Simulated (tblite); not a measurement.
## C4H5NS: molecular dynamics (part 1 of 2)

C4H5NS, computed with GFN2-xTB Langevin dynamics, gas phase (tblite 0.8.0).

It belongs to a series of runs on one base structure; here: constitutional isomer.

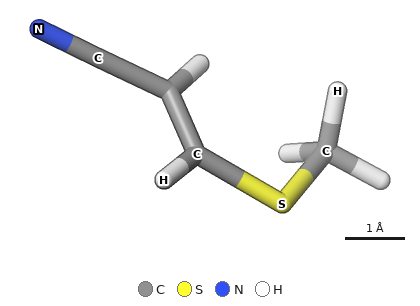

**Figure 1.** The input geometry (stick view, seen at a tilt).

### The input
```
{"job": {"kind": "md", "xc": "GFN2-xTB", "basis": "xTB", "temperature": 600, "steps": 2000, "every": 50}, "charge": 0, "multiplicity": 1}
C     -1.960052    -0.031096     0.153199
S     -1.029617    -0.963335    -1.097194
C      0.614711    -0.555046    -0.756823
C      1.080661     0.253034     0.205034
C      2.455966     0.483124     0.356236
N      3.577685     0.683250     0.497335
H     -1.670633    -0.359313     1.147189
H     -3.007024    -0.257881    -0.019414
H     -1.786419     1.032652     0.021105
H      1.288603    -1.048846    -1.441436
H      0.441543     0.766129     0.908806
```

The first line tells a small driver script what to run in tblite; the rest is the geometry in Å.

Run on 1 CPU thread, shared host.

Launched with:
```bash
OMP_NUM_THREADS=1 python <driver script> task.json out
```

### The program's output
```
t/fs     T/K      E/eV
    0.0   526.4   -468.18730
   25.0   446.0   -467.68446
   50.0   352.3   -467.29848
   75.0   443.5   -467.42806
  100.0   594.3   -467.28095
  125.0   538.2   -467.45550
  150.0  1019.0   -467.62392
  175.0   520.7   -467.04982
  200.0   856.5   -467.44605
  225.0   789.0   -467.09868
  250.0   922.0   -467.29223
  275.0   627.8   -467.22679
  300.0   755.5   -467.56496
  325.0   555.2   -467.36090
  350.0   518.9   -467.37287
  375.0   577.9   -467.57107
  400.0   356.5   -467.48400
  425.0   511.3   -467.68172
  450.0   569.9   -467.57062
  475.0   437.7   -467.62043
  500.0   539.3   -467.68432
  525.0   539.2   -467.54812
  550.0   533.0   -467.62613
  575.0   604.1   -467.58916
  600.0   524.1   -467.42346
  625.0   650.4   -467.47430
  650.0   574.2   -467.67475
  675.0   518.4   -467.33181
  700.0   478.2   -467.43866
  725.0   465.0   -467.42766
  750.0   490.3   -467.48180
  775.0   527.5   -467.53458
  800.0   553.0   -467.35866
  825.0   585.3   -467.33918
  850.0   580.7   -467.28086
  875.0   687.0   -467.48592
  900.0   434.8   -467.40180
  925.0   550.5   -467.55193
  950.0   529.0   -467.63295
  975.0   503.7   -467.33035
 1000.0   636.8   -467.49821
```

### Trajectory as extended XYZ (Å, eV, eV/Å), 41 frames, from step=0 to step=40
```
11
Properties=species:S:1:pos:R:3:forces:R:3 step=0 time_fs=0.0 energy=-468.18730 temperature=526.4
C    -1.9601   -0.0311    0.1532   -0.0024  -0.0041  -0.0011
S    -1.0296   -0.9633   -1.0972   -0.0006   0.0015  -0.0004
C     0.6147   -0.5550   -0.7568   -0.0007  -0.0014   0.0025
C     1.0807    0.2530    0.2050   -0.0017   0.0020  -0.0008
C     2.4560    0.4831    0.3562   -0.0015  -0.0017  -0.0012
N     3.5777    0.6832    0.4973    0.0000   0.0010  -0.0013
H    -1.6706   -0.3593    1.1472    0.0040   0.0020  -0.0015
H    -3.0070   -0.2579   -0.0194   -0.0036  -0.0029  -0.0034
H    -1.7864    1.0327    0.0211    0.0041   0.0050   0.0045
H     1.2886   -1.0488   -1.4414    0.0014  -0.0004   0.0025
H     0.4415    0.7661    0.9088    0.0008  -0.0010   0.0002
11
Properties=species:S:1:pos:R:3:forces:R:3 step=1 time_fs=25.0 energy=-467.68446 temperature=446.0
C    -2.1084   -0.1442    0.0686   -1.6862  -1.0480  -0.4369
S    -0.9636   -1.0396   -1.0746   -1.3676   0.2477  -0.0174
C     0.5514   -0.4103   -0.6717    0.4840   0.2803   0.6961
C     1.0424    0.3542    0.3108   -0.4998   1.1543   0.6728
C     2.4116    0.5275    0.4069    1.0847  -0.4680  -0.4883
N     3.5591    0.5488    0.4445    0.1940   0.2290   0.1635
H    -1.9150   -0.5381    1.0437    0.7095   0.5004   0.7220
H    -3.2017   -0.5064   -0.0344    1.6258   0.6272  -0.7173
H    -2.0420    0.9295   -0.0986    0.0680  -0.3458   0.2996
H     1.3258   -0.8107   -1.2763    0.3322  -0.6343  -0.7191
H     0.6147    1.0337    1.0444   -0.9446  -0.5428  -0.1750
11
Properties=species:S:1:pos:R:3:forces:R:3 step=2 time_fs=50.0 energy=-467.29848 temperature=352.3
C    -2.1625   -0.4248    0.0641   -0.7211   0.4199   1.9007
S    -0.9583   -1.0627   -1.0647    0.5533  -0.3167  -0.4295
C     0.5548   -0.3961   -0.5679    0.1145   0.2739   0.1527
C     0.8856    0.4469    0.4127    2.7340   0.6664   0.7876
C     2.3574    0.5812    0.4194    0.7133  -0.4074   0.1420
N     3.5218    0.4987    0.3791   -2.5603   0.4352   0.1370
H    -2.1434   -0.8574    1.1169    1.2713   1.3229  -0.7090
H    -3.0798   -0.8988   -0.1237   -1.4819  -0.7042  -1.5148
H    -2.3759    0.6593   -0.0795    0.6932  -0.7316   0.6253
H     1.4556   -0.6585   -1.1275   -0.8423  -0.5275  -0.4554
H     0.4356    0.9707    1.2544   -0.4739  -0.4309  -0.6367
11
Properties=species:S:1:pos:R:3:forces:R:3 step=3 time_fs=75.0 energy=-467.42806 temperature=443.5
C    -2.2584   -0.6781    0.1529    1.4663   0.6365   1.3903
S    -0.9323   -1.1466   -1.0471   -1.0556  -0.6870  -0.2868
C     0.5252   -0.3824   -0.6183    0.9714  -0.3715   0.4641
C     0.8304    0.4112    0.4100    2.7255  -0.1232  -0.3166
C     2.2920    0.5415    0.4854   -2.3346   0.1512  -0.0486
N     3.4255    0.5097    0.3437    0.4757   0.1388   0.2406
H    -2.0846   -1.0199    1.2185    0.7452   1.0333  -1.0158
H    -3.1631   -1.1590    0.0154   -1.5496  -1.3111  -1.4159
H    -2.4650    0.3745   -0.0283    0.3316   0.0908   0.6428
H     1.4514   -0.7441   -1.1020   -1.1280  -0.1428  -0.4842
H     0.1819    0.8448    1.1005   -0.6480   0.5850   0.8302
11
Properties=species:S:1:pos:R:3:forces:R:3 step=4 time_fs=100.0 energy=-467.28095 temperature=594.3
C    -2.1594   -0.8882    0.1966   -3.7417  -1.0327  -0.4314
S    -0.9412   -1.2591   -1.0405   -1.4562  -1.4249  -0.9759
C     0.4757   -0.4951   -0.6386    1.9456   1.3106   0.2997
C     0.8981    0.3281    0.3423   -0.0882   0.1079   1.0004
C     2.2996    0.5597    0.5116   -0.8754  -0.2479  -0.9020
N     3.4477    0.6018    0.4506   -0.2759   0.1819   0.3672
H    -2.0611   -1.2644    1.1636    1.3802  -0.1669   1.5473
H    -3.2786   -1.3348    0.0733    2.3608   0.3183  -1.0251
H    -2.4020    0.1259    0.1191    0.1517   1.6820   0.3714
H     1.2094   -0.6582   -1.4186    0.0597  -0.4866  -0.0731
H     0.1944    0.7062    1.0985    0.5395  -0.2417  -0.1784
11
Properties=species:S:1:pos:R:3:forces:R:3 step=5 time_fs=125.0 energy=-467.45550 temperature=538.2
C    -2.0807   -0.9600    0.3020   -2.9413  -2.0693   1.5625
S    -1.0206   -1.4155   -1.0814    0.8612   0.9630   0.2157
C     0.5423   -0.5803   -0.7646   -0.0004  -0.2348   0.7872
C     0.9665    0.1858    0.2886   -1.4190  -1.0623  -1.4320
C     2.2995    0.5859    0.3120    0.9145   0.2117   1.2204
N     3.3909    0.8458    0.5929   -0.7005  -0.0581  -0.6156
H    -1.7506   -1.4806    1.2125    0.4812   0.2622  -0.2301
H    -3.2312   -1.4305    0.2835    2.7669   0.9686  -0.9206
H    -2.2626    0.0619    0.5485    0.3924   0.7391  -0.4405
H     1.3176   -0.8861   -1.4778   -0.7029   0.1341   0.0241
H     0.2930    0.4476    1.1022    0.3479   0.1457  -0.1711
11
Properties=species:S:1:pos:R:3:forces:R:3 step=6 time_fs=150.0 energy=-467.62392 temperature=1019.0
C    -1.8743   -1.1567    0.4526   -1.4487   0.3939   3.6779
S    -1.0633   -1.4418   -1.0944   -0.6053  -0.1730   0.2440
C     0.5075   -0.8282   -0.8351    0.4656  -0.5845  -1.8888
C     0.9720   -0.0380    0.1120   -0.6549  -0.5808   0.8359
C     2.2276    0.4484    0.3703    0.7424   0.7213  -0.5335
N     3.1865    1.0484    0.5632    0.4193  -0.1022   0.1939
H    -1.3647   -1.5963    1.4119   -0.2251   0.5523  -1.9208
H    -2.8728   -1.6616    0.5025    0.7915   0.2609  -0.6426
H    -2.1234   -0.0780    0.7714    0.6529  -1.2144  -1.0336
H     1.0516   -1.1313   -1.7256    0.4715   0.2475   0.1947
H     0.3061    0.1184    0.9208   -0.6092   0.4789   0.8730
11
Properties=species:S:1:pos:R:3:forces:R:3 step=7 time_fs=175.0 energy=-467.04982 temperature=520.7
C    -1.6596   -1.3353    0.6248    3.9947   2.6775   2.4386
S    -1.1216   -1.4534   -1.1229    0.8693  -0.0210   1.4460
C     0.5952   -0.8867   -0.9479   -3.4345  -2.1663  -3.0774
C     0.9549   -0.2900    0.1098    1.1308   2.2072   3.0876
C     2.1213    0.4419    0.3431    1.3689   0.6958   0.8251
N     3.0070    1.0967    0.7015   -0.8868  -0.7264  -0.6081
H    -1.0116   -1.8337    1.5134   -0.8126   0.6676  -2.4298
H    -2.5657   -1.7082    0.7459   -3.9697  -1.8985  -0.0365
H    -1.7708   -0.2297    1.0134    0.3083  -1.5670  -1.1006
H     1.0229   -1.0775   -1.8787    1.1350  -0.0132  -0.9325
H     0.2146   -0.1756    0.8862    0.2966   0.1443   0.3876
11
Properties=species:S:1:pos:R:3:forces:R:3 step=8 time_fs=200.0 energy=-467.44605 temperature=856.5
C    -1.7074   -1.4633    0.5319   -1.7146  -1.8638   2.6659
S    -1.1116   -1.4546   -1.1372   -0.9147  -0.5617  -0.4201
C     0.4878   -0.8654   -1.0237    0.0885  -0.0726  -0.2803
C     0.9847   -0.4637    0.1356    1.1181   1.4573   1.1484
C     2.1553    0.3616    0.4098   -1.8626  -0.9620   0.2889
N     2.8442    1.1351    0.9071    0.2698  -0.2311  -0.4459
H    -1.2032   -2.2314    1.2510   -0.6380   0.6839  -1.6122
H    -2.8503   -1.7182    0.5649    2.0297   0.2977  -0.4848
H    -1.6217   -0.5644    1.1199   -0.0407   0.8061  -0.4643
H     0.9248   -0.8979   -2.0036    0.4632   0.2574   0.0149
H     0.2769   -0.5276    0.9929    1.2013   0.1888  -0.4106
11
Properties=species:S:1:pos:R:3:forces:R:3 step=9 time_fs=225.0 energy=-467.09868 temperature=789.0
C    -1.7855   -1.7509    0.4719   -3.3402   0.4876  -2.1170
S    -1.0831   -1.4665   -1.2644    0.3250  -0.1111   0.5083
C     0.5125   -0.6666   -1.0808    0.0006   0.1198   3.7597
C     1.0810   -0.5558    0.2163   -0.5333   0.2038  -3.5119
C     2.1029    0.3509    0.6097   -1.6214  -1.1440  -0.7119
N     2.7465    1.2177    0.9820    0.7334   0.4647   0.2490
H    -1.3014   -2.4496    1.0224    1.4861  -2.4422   1.0317
H    -2.9884   -2.0332    0.5113    3.0510   0.7608  -0.7614
H    -1.6524   -0.8450    0.9615   -0.1005   1.8234   0.7397
H     0.8491   -0.1276   -1.9450   -0.0588  -0.0947  -0.0402
H     0.6507   -1.2297    0.9129    0.0581  -0.0681   0.8539
11
Properties=species:S:1:pos:R:3:forces:R:3 step=10 time_fs=250.0 energy=-467.29223 temperature=922.0
C    -1.6369   -1.9116    0.1747   -1.7890  -0.3172   3.4063
S    -0.9864   -1.4575   -1.3209    0.7922   0.9550  -2.6718
C     0.2423   -0.4094   -0.8031    3.6186   0.2901   1.7343
C     1.0972   -0.6946    0.2926   -3.8962  -0.6115  -2.2382
C     1.9321    0.3062    0.6322    2.1013   0.9676   0.8259
N     2.7570    1.0626    0.9065   -0.1762   0.2260   0.0100
H    -1.1499   -2.6492    0.7881    0.6351  -0.8971  -0.3529
H    -2.6196   -2.3171   -0.0952   -0.0438   0.1905   0.4688
H    -1.7118   -1.0906    0.9438   -0.3753  -0.1405  -1.1467
H     0.6663    0.4453   -1.3902   -1.1316  -0.9342   0.0714
H     0.8994   -1.5373    0.9509    0.2650   0.2711  -0.1071
11
Properties=species:S:1:pos:R:3:forces:R:3 step=11 time_fs=275.0 energy=-467.22679 temperature=627.8
C    -1.6789   -2.2163    0.2250    4.8245   2.0327   1.8826
S    -0.9844   -1.4295   -1.4336   -0.4734  -0.1575   2.3343
C     0.1501   -0.3412   -0.6799    1.3131   0.3079   1.4838
C     0.9937   -0.6160    0.3588   -0.4645  -1.2912  -0.7091
C     2.0631    0.2009    0.7218   -1.3144   0.2715  -0.6100
N     2.8721    0.9943    0.8401    1.1647   0.6713   0.4618
H    -0.9254   -2.9393    0.7085   -1.0167   0.7158  -1.2751
H    -2.5271   -2.6533   -0.0603   -3.0436  -1.5138  -0.7758
H    -1.7645   -1.4276    1.0620   -0.2583  -0.7894  -1.7524
H     0.2384    0.7046   -0.9442   -0.3883  -0.1660  -0.9151
H     1.0812   -1.5928    0.8269   -0.3430  -0.0813  -0.1249
11
Properties=species:S:1:pos:R:3:forces:R:3 step=12 time_fs=300.0 energy=-467.56496 temperature=755.5
C    -1.5520   -2.4272    0.0653    0.3170   1.2569   2.6025
S    -1.1080   -1.4357   -1.2833    1.0969   2.4227  -1.3515
C     0.2089   -0.3142   -0.6564   -1.3757  -1.7765  -0.2224
C     1.0273   -0.6184    0.3288    1.4298  -0.9470   2.4288
C     2.1662    0.1950    0.6646   -1.5794  -1.0531  -0.6526
N     3.1462    0.7389    0.8661    0.7378   0.5662   0.2941
H    -0.7044   -2.9506    0.3927    1.0052  -1.5366   0.0771
H    -2.4076   -2.9960   -0.1284   -0.8847  -0.8939  -0.5081
H    -1.7510   -1.8004    0.9601   -0.4006   0.1246  -0.4469
H     0.3370    0.5980   -1.1694   -0.1465   0.4641  -0.7737
H     0.9996   -1.5337    1.0426   -0.1997   1.3726  -1.4475
11
Properties=species:S:1:pos:R:3:forces:R:3 step=13 time_fs=325.0 energy=-467.36090 temperature=555.2
C    -1.4643   -2.7467    0.1502   -1.0705   1.1984  -0.9812
S    -1.0839   -1.3268   -1.1914   -2.7509  -3.0825   0.2605
C     0.2001   -0.4287   -0.7059    0.5985   2.4168  -2.2331
C     0.9623   -0.5077    0.3416    2.5633   0.1432   1.6840
C     2.2174    0.1472    0.5621    0.0100  -0.7062   0.3545
N     3.3043    0.3932    0.8687   -0.9663   0.2025  -0.4072
H    -0.5738   -3.1442    0.5565    0.8789  -0.7846  -0.4520
H    -2.2572   -3.4670   -0.2022    1.4234   0.8339  -0.1336
H    -1.8999   -2.2311    0.9789   -0.5136   0.6709   0.3717
H     0.3733    0.3559   -1.4991   -0.0987  -0.6567   0.8436
H     0.8228   -1.3354    1.0024   -0.0741  -0.2356   0.6927
11
Properties=species:S:1:pos:R:3:forces:R:3 step=14 time_fs=350.0 energy=-467.37287 temperature=518.9
C    -1.3107   -2.6640   -0.0255   -1.1584  -1.4948   3.0140
S    -1.1546   -1.4081   -1.1508    1.3833   3.4333  -1.6141
C     0.3197   -0.4457   -0.7480   -0.0452   0.2322  -1.5414
C     0.9456   -0.5031    0.4453    1.0813   1.4061  -2.5673
C     2.2708   -0.0598    0.6585    1.8391  -0.2063  -0.0464
N     3.4252    0.0738    0.7785   -2.3759   0.0072  -0.1329
H    -0.3879   -3.1537    0.2427    0.3177  -0.3147  -0.3132
H    -1.9963   -3.2787   -0.5972    0.0051  -0.8245   0.3265
H    -1.8234   -2.4522    0.9799    0.4740   0.2222  -1.2672
H     0.6776    0.1368   -1.6915   -0.4948  -1.1931   1.8692
H     0.4185   -0.8755    1.2273   -1.0262  -1.2676   2.2727
11
Properties=species:S:1:pos:R:3:forces:R:3 step=15 time_fs=375.0 energy=-467.57107 temperature=577.9
C    -1.2061   -2.7269    0.1308   -0.7623   1.4656  -0.3496
S    -1.1432   -1.2769   -1.1332   -0.7160  -1.2540   0.9179
C     0.3957   -0.6429   -0.7150   -0.5484  -0.6911   3.3977
C     0.9230   -0.6185    0.5645   -1.8304  -1.0680  -0.9022
C     2.2915   -0.4139    0.6151   -0.5682   0.4616   0.7296
N     3.3998   -0.1638    0.7208    1.1425   0.0458  -0.0521
H    -0.1624   -2.9252    0.2500    0.2184  -0.7303   0.0014
H    -1.8630   -3.4941   -0.2657    0.5038  -0.0194  -0.2954
H    -1.6463   -2.4234    1.0840    0.1193   0.2940  -0.2340
H     0.9172   -0.3514   -1.5465    1.2819   0.8610  -1.5345
H     0.3294   -0.9462    1.5020    1.1594   0.6346  -1.6787
11
Properties=species:S:1:pos:R:3:forces:R:3 step=16 time_fs=400.0 energy=-467.48400 temperature=356.5
C    -1.1495   -2.6016    0.0719   -0.0732  -0.2639   0.7853
S    -1.1382   -1.2319   -1.0511   -0.3372   0.3892  -1.3082
C     0.5117   -0.8316   -0.7664    0.6515   0.0863   2.1130
C     1.0095   -0.8968    0.5137   -0.2397   0.8615  -0.2390
C     2.3446   -0.5514    0.7665   -0.4854  -0.6442  -1.0706
N     3.4762   -0.3997    0.7223    0.9629   0.3769   0.4505
H    -0.0832   -2.7186    0.2842   -0.6084  -1.0073   0.0863
H    -1.7113   -3.4381   -0.2978    0.2782  -0.4813  -0.6441
H    -1.6897   -2.3293    0.9514   -0.1658   0.3550   0.9361
H     1.1285   -0.6138   -1.6141    0.0724   0.3381  -0.0633
H     0.4642   -1.0389    1.4693   -0.0554  -0.0102  -1.0459
11
Properties=species:S:1:pos:R:3:forces:R:3 step=17 time_fs=425.0 energy=-467.68172 temperature=511.3
C    -1.3079   -2.7428    0.0620   -2.2542   1.5976  -1.3576
S    -1.1032   -1.2231   -1.0867    0.4273  -1.0697   0.5171
C     0.5351   -0.7775   -0.6915    0.7123   0.3069   0.3169
C     1.1120   -1.0368    0.5074    2.7425   1.1537  -2.0447
C     2.5225   -0.7477    0.7458   -2.5341  -0.0019  -0.7270
N     3.5995   -0.4605    0.9766    1.0080   0.1110   0.2062
H    -0.3732   -2.9851    0.4473    1.1184  -0.5970   0.3813
H    -1.8011   -3.5128   -0.5530    0.4819   0.3300   0.3418
H    -2.0194   -2.3741    0.8112    0.3522  -0.3778  -0.0164
H     1.0872   -0.2150   -1.4975   -0.7988  -0.5940   1.0501
H     0.7828   -1.5997    1.3033   -1.2555  -0.8587   1.3323
11
Properties=species:S:1:pos:R:3:forces:R:3 step=18 time_fs=450.0 energy=-467.57062 temperature=569.9
C    -1.4994   -2.7387   -0.1339   -0.6648  -0.1425   0.0932
S    -0.9850   -1.2613   -1.0074   -0.1865   1.2018  -0.3165
C     0.5973   -0.7663   -0.5383   -1.0640   0.7761  -1.1433
C     1.2852   -1.2833    0.4490    2.2060  -0.1247   2.3843
C     2.6356   -0.8404    0.7523   -1.4026  -0.8450   0.2814
N     3.6761   -0.6504    1.1977    0.0252   0.2087  -0.3220
H    -0.6581   -3.3466    0.2003   -0.3780   0.2298   0.1543
H    -1.9387   -3.1394   -1.0266   -0.4657  -1.2947  -0.1083
H    -2.3487   -2.5818    0.5778    1.1995   0.0508  -0.2192
H     0.8653    0.0648   -1.2197    0.3406  -0.7642   0.6226
H     0.8997   -1.9732    1.2675    0.3902   0.7039  -1.4264
11
Properties=species:S:1:pos:R:3:forces:R:3 step=19 time_fs=475.0 energy=-467.62043 temperature=437.7
C    -1.6122   -2.7691   -0.2889    2.1298   0.7688  -0.7144
S    -0.8977   -1.2059   -1.0300   -0.4649  -0.1363  -0.4084
C     0.6934   -0.8152   -0.4543   -0.2959  -3.5053   2.6156
C     1.4799   -1.4356    0.4877   -1.7147  -0.6652  -1.2624
C     2.7361   -1.0230    0.8484    3.0818   0.4998   1.0025
N     3.8275   -0.8593    1.2345   -2.0256  -0.0599  -0.7630
H    -0.7080   -3.2306    0.1023   -0.5731  -0.2804   0.4392
H    -2.0551   -3.3605   -1.0547   -0.0725  -0.2741  -0.6952
H    -2.3571   -2.4326    0.3617   -0.6703   0.1650   1.2902
H     0.9508    0.0397   -0.9238    0.9789   2.4972  -1.1157
H     1.2911   -2.4487    0.9256   -0.3736   0.9905  -0.3884
11
Properties=species:S:1:pos:R:3:forces:R:3 step=20 time_fs=500.0 energy=-467.68432 temperature=539.3
C    -1.4814   -2.6739   -0.3084   -0.4460  -0.7573  -1.8574
S    -0.7675   -1.1497   -0.9942   -2.2114   0.0540  -1.2873
C     0.7258   -0.8922   -0.3377    3.0539  -0.4049   0.8507
C     1.5266   -1.7132    0.4325    0.1121   2.6926  -0.5509
C     2.7991   -1.2679    0.8687    1.7396   0.1067   0.2277
N     3.8850   -1.0371    1.2321   -2.1623  -0.3060  -0.6849
H    -0.6462   -3.2436    0.0192    0.2829  -0.5520   0.5646
H    -2.0324   -3.2857   -1.1183    0.8889   1.1762   1.0222
H    -2.1842   -2.3776    0.4279   -0.3821  -0.0457   0.7667
H     1.1355    0.0367   -0.8212   -0.1622  -0.9582   0.7791
H     1.2391   -2.5504    0.9965   -0.7136  -1.0054   0.1695
```

Run time: the tblite run behind this (11 atoms in its input) took 27 s (wall time) on one thread of Intel Xeon at 2.5 GHz, with a peak memory of 0.18 GiB. The machine was shared with other jobs, which can slow a run.
